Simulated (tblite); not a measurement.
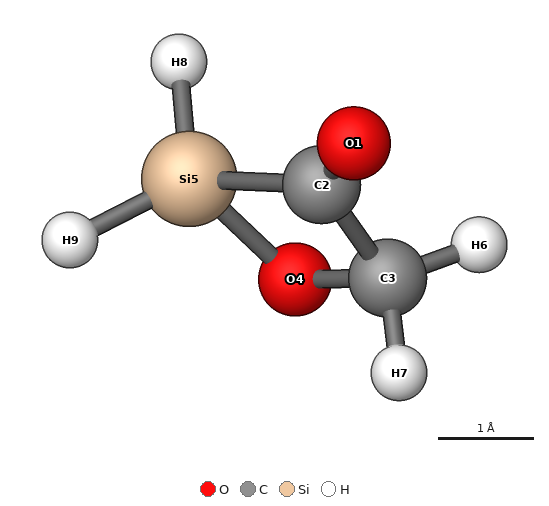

Fig. 1: The input geometry (ball-and-stick view, seen at a tilt; atoms are numbered from 1 in the order of the input).

# Dissociation calculation of C2H4O2Si

- system: C2H4O2Si, SMILES O=C1CO[SiH2]1
- method: GFN1-xTB, R-SCC, GBSA solvent acetonitrile (tblite 0.8.0)

The geometry comes from this level: GFN2-xTB.

## The program's output
```
whole molecule: E = -17.65423509 Eh
fragment a: O C C O Si H H H   fragment b: H
a(+0, 1) + b(+0, 1): E(a) = -17.044878, E(b) = -0.398462 Eh, snapping energy 132.339 kcal/mol
a(+1, 0) + b(-1, 0): E(a) = -16.625096, E(b) = -0.739514 Eh, snapping energy 181.743 kcal/mol
```

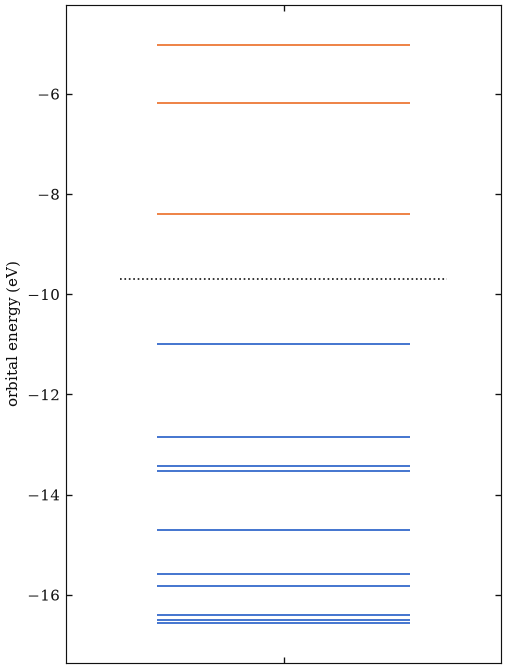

Fig. 2: Orbital energies near the frontier; the dotted line parts filled from empty levels, and levels within 0.02 eV of each other stand side by side. Highest filled −10.98 eV, lowest empty −8.40 eV, 2.58 eV apart.

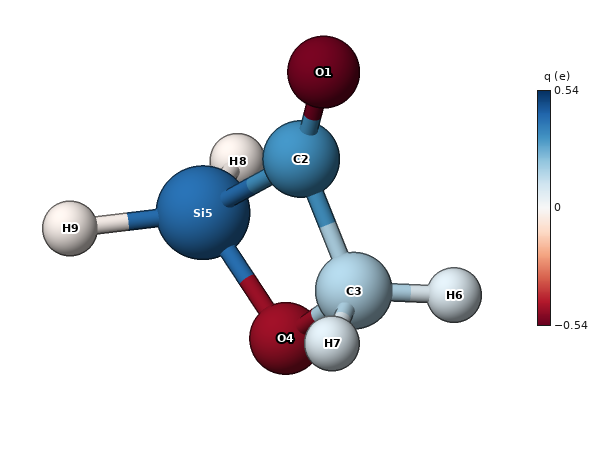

Fig. 3: Mulliken charges, as the colour of each atom (ball-and-stick view, seen at a tilt; atoms are numbered from 1 in the order of the input). By element: O −0.52 to −0.46, C +0.16 to +0.32, Si +0.41 and H −0.03 to +0.07 e.

This output came from the following input.

## Input (job.py)
```python
# GFN1-xTB bond snapping energies
import json
import numpy as np
from tblite.interface import Calculator
from tblite.interface import symbols_to_numbers

symbols = list(map(str, np.loadtxt("input.xyz", skiprows=2, usecols=0, dtype=str, ndmin=1)))
numbers = np.array(symbols_to_numbers(symbols))
positions = np.loadtxt("input.xyz", skiprows=2, usecols=(1, 2, 3), ndmin=2) / 0.52917721

def run(atoms, charge, uhf):
    xtb = Calculator("GFN1-xTB", numbers[atoms], positions[atoms], charge=charge, uhf=uhf)
    xtb.set("verbosity", 0)
    xtb.add("gbsa-solvation", "acetonitrile")
    return xtb.singlepoint()

result = run(list(range(len(numbers))), 0, 0)
a, b = [0, 1, 2, 3, 4, 6, 7, 8], [5]  # atoms on either side of the bond
channels = [[0, 1, 0, 1], [1, 0, -1, 0]]  # charge and unpaired electrons of a, then of b
print(f"whole molecule: E = {result.get('energy'):.8f} Eh")
print("fragment a:", " ".join(symbols[i] for i in a), "  fragment b:", " ".join(symbols[i] for i in b))
de = []
for qa, na, qb, nb in channels:
    ea, eb = run(a, qa, na).get("energy"), run(b, qb, nb).get("energy")
    de.append(float(ea + eb - result.get("energy")))
    print(f"a({qa:+d}, {na}) + b({qb:+d}, {nb}): E(a) = {ea:.6f}, E(b) = {eb:.6f} Eh, snapping energy {de[-1] * 627.5095:.3f} kcal/mol")
out = {k: np.asarray(result.get(k)).tolist() for k in ("energy", "gradient", "charges", "dipole", "orbital-energies", "orbital-occupations")}
out.update(symbols=symbols, positions=(positions * 0.529177210903).tolist(), snap=de)
json.dump(out, open("results.json", "w"))
```

## File input.xyz
```
9
start geometry
O     -1.301490    -0.185450    -1.769480
C     -0.606360    -0.091190    -0.798510
C      0.720130     0.624570    -0.605700
O      0.935210     0.287250     0.766400
Si    -0.435750    -0.606880     1.057800
H      1.527480     0.235190    -1.228860
H      0.657940     1.707560    -0.729480
H     -0.152300    -2.009240     1.316390
H     -1.344850     0.038210     1.991460
```

Launch command:
```bash
python job.py
```

## Summary

| quantity | value |
| --- | --- |
| outcome | converged |
| total energy | −17.654235 hartree |
| basis functions | 33 |
| largest force | 1.409 eV/Å |
| HOMO | −10.98 eV |
| LUMO | −8.40 eV |
| dipole moment | 2.59 D |
| hardware | 1 thread of Intel Xeon @ 2.50GHz (Skylake/Cascade Lake), 189 GiB of memory available, shared host |
| wall time | 0.51 s |
| peak memory | 0.07 GiB |
